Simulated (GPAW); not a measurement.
# Eigenchannels: Si chain with a Se atom on top of one atom

The transmission of a Si chain with a Se atom on top of one atom is taken apart here into eigenchannels, independent ways through the junction (PBE in GPAW, DZP basis). They are numbered by size at each energy, so that one number can stand for different waves at different energies. The atoms stand where they were built, without relaxation. Both spins are treated alike.

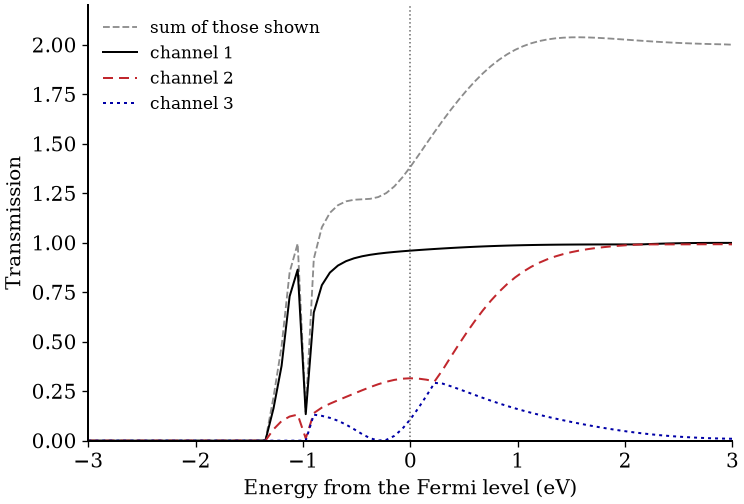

At the Fermi level channel 1, channel 2 and channel 3 pass 0.96, 0.32 and 0.11 of an electron wave for each spin; at low temperature one of them carries about 70 % of the current. The leads are straight, evenly spaced chains, which a free chain of such atoms needn't be.

Unless a measurement is named, the values are calculated.

Measured cost: 33 s on 1 thread of Arm Neoverse V1, shared host (GPAW, transmission, PBE, LCAO, Si11Se, 12 atoms, k-mesh 1×1×3, basis dzp, transverse mesh 1×1).
